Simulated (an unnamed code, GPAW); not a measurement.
# Ballistic transport through a Pd chain with one Cu atom in line, from relaxation to T(E), part 2 of 4

Wanted: T(E) of a Pd chain with one Cu atom in line at a relaxed geometry in two programs, beside the unrelaxed structure.

GPAW 26.7.0 and the unnamed code; unnamed-code plane waves; relaxation of the junction with the lead ends held (the session's first sound run).

So far. Step 2 (Relaxation): The relaxation lowered the energy of the cell by 0.0977 eV.

## 3. Plane waves, PBE

Plane waves give the reference curve, free of the bias of atom-centred orbitals.

This step: unnamed-code plane waves; Landauer transmission by layers, zero bias (unnamed code).

Input file input.yaml:

```yaml
crystal:
  lattice:
    - [9.0, 0.0, 0.0]
    - [0.0, 9.0, 0.0]
    - [0.0, 0.0, 42.246]
  atoms:
    - { symbol: Pd, position: [0.5, 0.5, 0.0295886001] }
    - { symbol: Pd, position: [0.5, 0.5, 0.0887658003] }
    - { symbol: Pd, position: [0.5, 0.5, 0.1479430005] }
    - { symbol: Pd, position: [0.5, 0.5, 0.2071202007] }
    - { symbol: Pd, position: [0.5, 0.5, 0.2662974009] }
    - { symbol: Pd, position: [0.5, 0.5, 0.3254746011] }
    - { symbol: Pd, position: [0.5030464327, 0.5205651241, 0.3853250686] }
    - { symbol: Pd, position: [0.4919871204, 0.446179036, 0.4445535776] }
    - { symbol: Cu, position: [0.501776843, 0.5245417738, 0.4999845802] }
    - { symbol: Pd, position: [0.4985858333, 0.4459045042, 0.5554895637] }
    - { symbol: Pd, position: [0.499994883, 0.5211030864, 0.6146740136] }
    - { symbol: Pd, position: [0.5, 0.5, 0.6745253989] }
    - { symbol: Pd, position: [0.5, 0.5, 0.7337025991] }
    - { symbol: Pd, position: [0.5, 0.5, 0.7928797993] }
    - { symbol: Pd, position: [0.5, 0.5, 0.8520569995] }
    - { symbol: Pd, position: [0.5, 0.5, 0.9112341997] }
    - { symbol: Pd, position: [0.5, 0.5, 0.9704113999] }
kpoints:
  mp_grid: { grid: [1, 1, 2] }
hamiltonian:
  xc: pbe
scf:
  occupations: { method: fermi_dirac, width: 0.1 }
output:
  transmission:
    leads: [[0, 1]]
    e_range: [-2, 2]
    de: 0.025
    kmesh: [1, 1]
    reduced_basis: true
  write_potential: true
  write_density: true
  volumetric_format: npy
  elf: true
```

The run is started by

```bash
> dft run input.yaml --threads 4 --pin off --max-ram 8192MiB --backend cpu --events-out ev --progress --plain --runs-dir out
```

Numbers of over 12 decimals in the logs are rounded to 6 here.

Output:

```text
[...]
Crystal: 17 atoms, lattice volume = 3421.926 Å³
Basis set: ecut = 420 eV, 66897 PW (Γ)
Bands: 185, of which v1, the nominal top of the filled ones, is band 154 counted from 1 (153 counted from 0)
Symmetry: 1 space group operations
[...]
k-points: 2
[...]
SCF iter   1: F=—  HF=-118149.464794 eV  |F-HF|=—  |Δ(HF+E_count)|=         —  Δρ=5.98e-3  dr2=5.79e0  ethr=1.77e-3  ⟨swp⟩=9.0  Hψ=1662  notcnv=0  defer=10
[...]
SCF iter  14: F=-118149.292361 eV  HF=-118149.292361 eV  |F-HF|=4.12e-8  |Δ(HF+E_count)|=   1.95e-7  Δρ=8.71e-7  dr2=4.42e-8  ethr=3.26e-11  ⟨swp⟩=21.0  Hψ=1768  notcnv=0
SCF 1 converged in 14 iterations: F = -118149.292361 eV  dr2 = 4.42e-8
[...]
transmission: 53 of 318 steps passed
transmission: 106 of 318 steps passed
[...]
transmission: 318 of 318 steps passed
WARN: The output density's exchange-correlation potential varies sharply where the density is thin. Do not read a vacuum level from v_tot or v_xc, or from such a field of the output density. On a cell that repeats whose density bears no net charge and no dipole along the vacuum's axis use v_es (v_loc + v_h of the components); under efield.dipole_correction with no amplitude use v_es + v_field, which holds any externa [...]
SCF converged after 14 iterations
Free energy (F): -118149.292361 eV
[...]
Internal energy: -118147.572360 eV  (E = F + TS)
E sigma→0 (E₀):  -118148.432360 eV
Entropy (-TS):   -1.720001 eV (-101.177 meV/atom)
Fermi energy:    -3.464464 eV
[...]
--- Band table (eV) ---
  k-point 0: bands = [... 150 lower, -3.5563, -3.4998, -3.4923, -3.4637, -3.4324, -3.3983, -3.3913, -3.3566, ... 27 higher]
  k-point 1: bands = [... 150 lower, -3.5627, -3.5622, -3.5089, -3.4519, -3.4342, -3.3991, -3.3623, -3.3603, ... 27 higher]
--- Transmission ---
  basis      : 717 plane waves across, 53 finite elements along
  points     : 1, standing for a mesh of 1 x 1
  filling    : by the input's occupations and mesh, since the crystals that have channels conduct as metals do. If one of these is a semiconductor, that mesh has misplaced its level
  energies   : 161 from -2.000000 to 2.000000 eV about the Fermi level, 0.025000 eV apart; the leads are filled to 0.000000 eV, and channels, transmission and decay are at 0.000000 eV
  crystal 0  : Pd1, at the sites [0, 1], period 2.5000 Å, over 30.00 Å; its Hamiltonian steps by up to 0.1 meV
    offset         : up to 0.0000 Å between an atom of the period and one for which it stands
    filled         : 10.6 meV under the level at which it is neutral
    channels       : 4.000000e0 a spin
    conductance    : 3.8153e14 S/m² at 300 K; may be off by some 0.0 % by where its bands' edges are placed, 0.1 % from the distance to neutral
  junction   : crystal 0 to crystal 0, 0.70 to 40.44 Å
    transmission   : 1.594264e0 a spin
    error estimate : 5.691901e-4 a spin from the reduction of the transverse basis, at the most 8.298097e-3 at -0.600000 eV
    conductance    : 1.5081e14 S/m² at 300 K (1.5095e14 on every other energy)
    error estimate : 0.1 % from the energy spacing and 0.0 % from band edges of the leads and from resonances (wavevectors taken as independent; lower de), 0.1 % from the reduction of the transverse basis, 0.0 % from the steps of its leads' Hamiltonians or their offsets (lay more layers), 2.7 % from the distance to neutral
    resistance     : 4.0093e-3 Ω µm² beyond half of each lead's own
```

Elapsed: 73 s, on 4 threads of Intel Xeon 6975P-C (Granite Rapids), shared host; peak memory 5.5 GiB; 3.5 min of CPU time.

In the SCF lines HF is the Harris–Foulkes energy and dr2 the Hartree energy of the density residual, in eV; the loop may stop once dr2 is under the threshold and the program's other checks hold. Hψ counts applications of the Hamiltonian.

This step gave:

```
free energy                                             : -118149.2924 eV
lead level                                              : 0 eV from the Fermi level
transmission at the Fermi level (one spin)              : 1.594
open channels of the lead at the Fermi level (one spin) : 4
step of the potential along the lead                    : 0.1 meV
offset of the lead                                      : 0 Å
filling of the lead less its bulk value, in size        : 10.6 meV
conductance                                             : 1.577 G₀
```

One spin. The transmission, zone mean by energy, zero at the Fermi level:

```csv
energy (eV),"transmission, zone mean"
-2.000,1.12
-1.800,1.87
-1.600,2.24
-1.400,2.82
-1.200,2.99
-1.000,2.30
-0.875,2.88
-0.800,2.71
-0.625,2.66
-0.600,2.47
-0.400,2.11
-0.375,2.15
-0.200,2.01
0.000,1.59
0.200,0.929
0.400,0.942
0.600,0.962
0.800,0.977
1.000,0.988
1.200,0.994
1.400,0.998
1.600,0.999
1.800,1.000
2.000,1.000
```

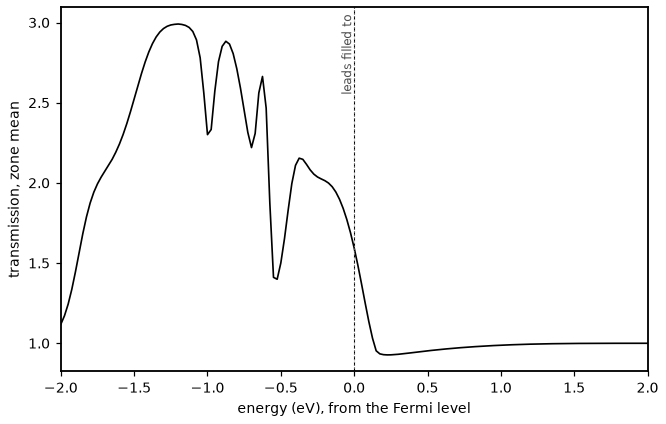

Transmission, zone mean, plotted against energy.

One spin. Table of open channels, zone mean by energy, zero at the Fermi level:

```csv
energy (eV),"open channels, zone mean"
-2.0000,3
-1.7500,3
-1.5000,3
-1.2500,3
-1.0000,5
-0.7500,5
-0.5000,4
-0.2500,4
0.0000,4
0.2500,1
0.5000,1
0.7500,1
1.0000,1
1.2500,1
1.5000,1
1.7500,1
2.0000,1
```

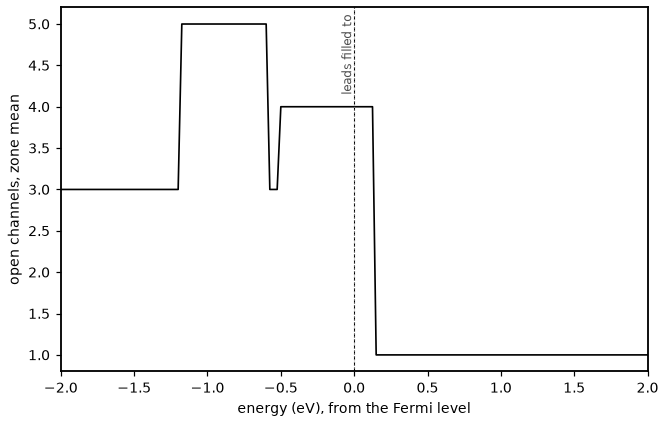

Open channels, zone mean, plotted against energy.

Crystal 0, spin -, k parallel (0, 0); distinct values, listed up to 1.5 1/Å. Im kz of the slowest decaying states against energy, zero at the Fermi level:

```csv
energy (eV),decay 1 (Å⁻¹),decay 2 (Å⁻¹),decay 3 (Å⁻¹),decay 4 (Å⁻¹)
-2.000,0.728,0.817,0.818,1.35
-1.500,0.538,0.539,0.595,1.30
-1.000,0.418,1.25,1.26,1.37
-0.500,0.274,0.274,1.20,1.21
0.000,0.658,1.15,1.15,1.26
0.500,0.205,0.205,0.266,0.826
1.000,0.289,0.289,0.411,0.933
1.500,0.324,0.324,0.509,0.958
2.000,0.327,0.327,0.581,0.884
```

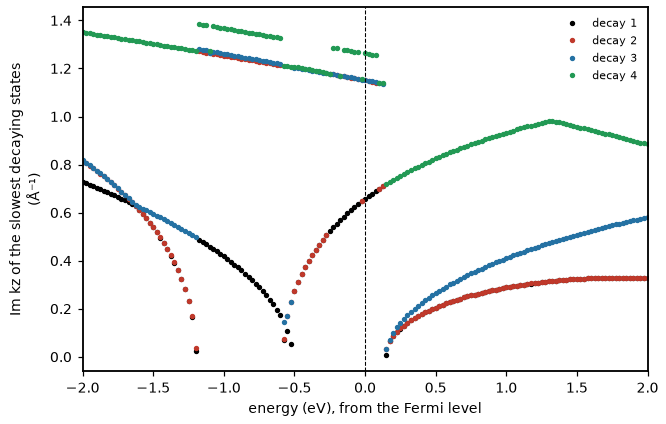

Im kz of the slowest decaying states, plotted against energy.

Crystal 0, spin -, k parallel (0, 0). Re kz of states that move upwards against energy, zero at the Fermi level:

```csv
energy (eV),channel 1 (Å⁻¹),channel 2 (Å⁻¹),channel 3 (Å⁻¹),channel 4 (Å⁻¹),channel 5 (Å⁻¹)
-2.0000,-0.780,-0.780,0.603,-,-
-1.7500,-0.694,-0.694,0.646,-,-
-1.5000,-0.615,-0.615,0.689,-,-
-1.2500,-0.541,-0.541,0.735,-,-
-1.0000,-0.470,-0.470,0.492,0.493,0.783
-0.7500,-0.398,-0.398,0.825,0.825,0.837
-0.5000,-0.324,-0.324,0.0785,0.899,-
-0.2500,-0.243,-0.243,0.308,0.975,-
0.0000,-0.140,-0.140,0.425,1.08,-
0.2500,0.513,-,-,-,-
0.5000,0.584,-,-,-,-
0.7500,0.644,-,-,-,-
1.0000,0.695,-,-,-,-
1.2500,0.740,-,-,-,-
1.5000,0.781,-,-,-,-
1.7500,0.818,-,-,-,-
2.0000,0.853,-,-,-,-
```

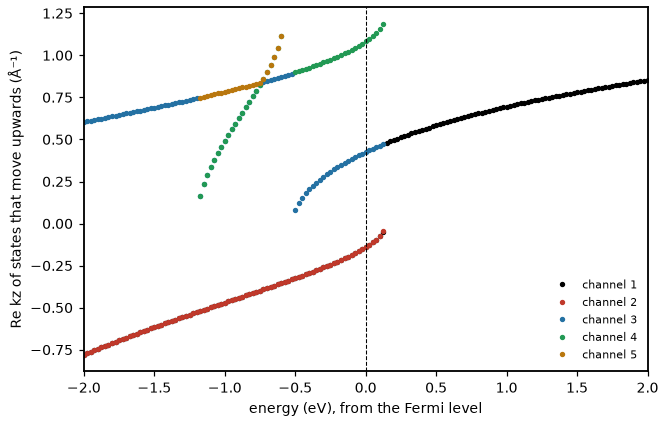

Re kz of states that move upwards against energy.

The electrostatic potential energy of an electron (with the applied field's), less the Fermi level, planar mean oscillates, so the rows of the table below give means over windows of 2.49 Å about each position, cut where the curve ends. Its first 14 maxima inside the range that stand out by 2 % of the span (Å: eV): 2.5: 5.04, 5.0: 5.04, 7.5: 5.04, 10.0: 5.03, 12.5: 5.03, 15.0: 5.01, 17.5: 4.91, 19.9: 4.92, 22.3: 4.92, 24.8: 4.91, 27.3: 5.01, 29.8: 5.03, 32.3: 5.03, 34.8: 5.04. Its first 14 minima: 1.3: 3.42, 3.8: 3.42, 6.3: 3.42, 8.8: 3.41, 11.3: 3.40, 13.8: 3.39, 16.3: 3.33, 18.8: 3.31, 21.1: 3.68, 23.5: 3.31, 26.0: 3.33, 28.5: 3.39, 31.0: 3.40, 33.4: 3.41.

Electrostatic potential energy of an electron (with the applied field's), less the Fermi level, planar mean against z; means over each step:

```csv
z (Å),"electrostatic potential energy of an electron (with the applied field's), less the Fermi level, planar mean (eV)"
1.25,4.29
3.74,4.29
6.23,4.29
8.71,4.28
11.21,4.28
13.70,4.27
16.19,4.21
18.68,4.18
21.17,4.38
23.66,4.18
26.15,4.22
28.64,4.27
31.13,4.28
33.62,4.28
36.10,4.29
38.59,4.29
41.09,4.21
```

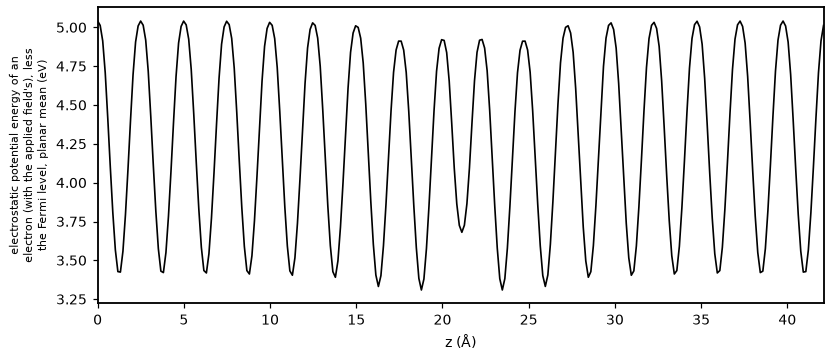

Electrostatic potential energy of an electron (with the applied field's), less the Fermi level, planar mean against z.

The valence density, planar mean oscillates, so the rows of the table below give means over windows of 2.49 Å about each position, cut where the curve ends. Its first 14 maxima inside the range that stand out by 2 % of the span (Å: e/Å³): 1.3: 0.209, 3.8: 0.209, 6.3: 0.210, 8.8: 0.210, 11.3: 0.210, 13.8: 0.211, 16.3: 0.211, 18.8: 0.211, 21.1: 0.331, 23.5: 0.211, 26.0: 0.211, 28.5: 0.211, 31.0: 0.210, 33.4: 0.210. Its first 14 minima: 2.5: 0.0148, 5.0: 0.0148, 7.5: 0.0149, 10.0: 0.0149, 12.5: 0.0149, 15.0: 0.0144, 17.5: 0.0144, 20.1: 0.0147, 22.1: 0.0146, 24.8: 0.0144, 27.3: 0.0144, 29.8: 0.0149, 32.3: 0.0149, 34.8: 0.0149.

Table of valence density, planar mean by z; means over each step:

```csv
z (Å),"valence density, planar mean (e/Å³)"
1.25,0.0892
3.74,0.0892
6.23,0.0892
8.71,0.0892
11.21,0.0892
13.70,0.0891
16.19,0.0891
18.68,0.0893
21.17,0.0959
23.66,0.0892
26.15,0.0891
28.64,0.0892
31.13,0.0892
33.62,0.0892
36.10,0.0892
38.59,0.0892
41.09,0.0967
```

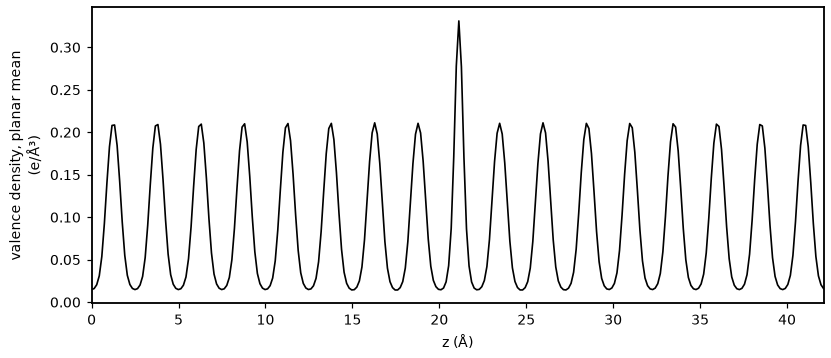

Valence density, planar mean, plotted against z.

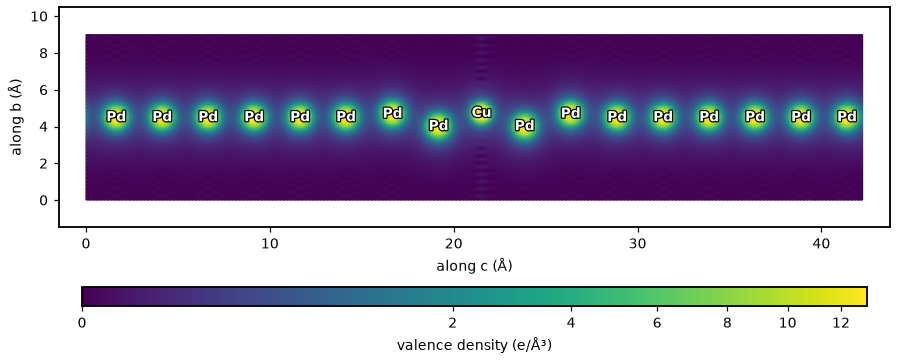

Valence density in the cb plane at fractional x = 0.492, with atoms of Pd and Cu within 0.2 Å of it. It is the smooth field of the valence electrons, not physical close to the nuclei. The colour scale is stretched toward low values.

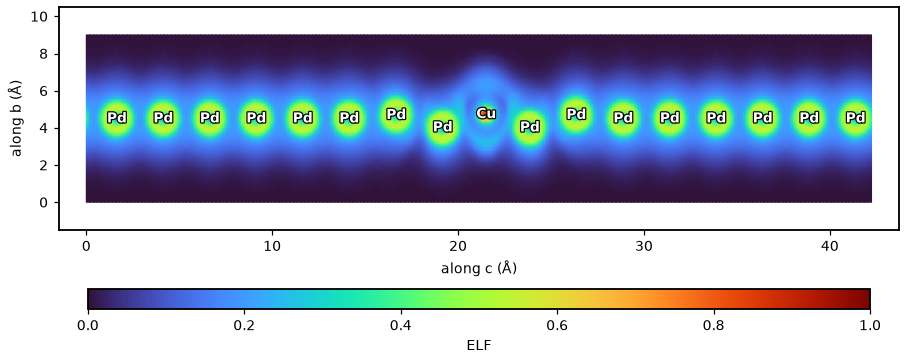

ELF in the cb plane at fractional x = 0.492, with atoms of Pd and Cu within 0.2 Å of it. It is the smooth field of the valence electrons, not physical close to the nuclei.

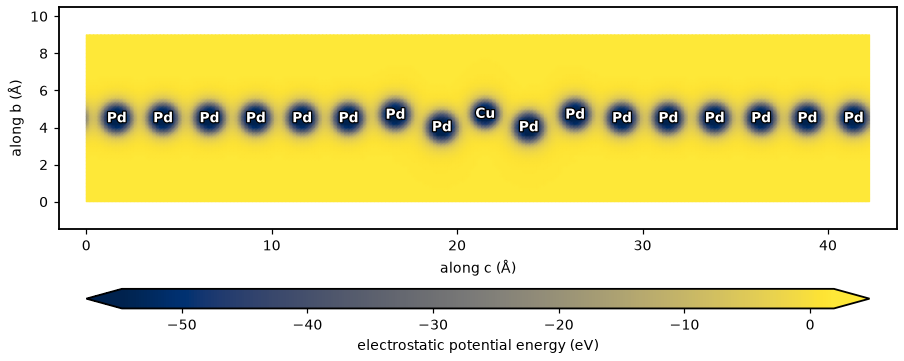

Electrostatic potential energy in the cb plane at fractional x = 0.492, with atoms of Pd and Cu within 0.2 Å of it. With pseudopotentials it is smooth inside the atoms' cores, unlike the true potential.

T at the Fermi level is 1.59 of 4 open channels a spin.

(Part 2 of 4 ends here.)

[Logs are printed without paths, hosts, clocks, repeated set-up lines and the standing remarks that a program may print on its own settings, such as how far it seeks lower states.]

[Hosts, paths, dates, database ids (printed as entryN), source tags and the programs' standing remarks are cut or masked in the printed files.]
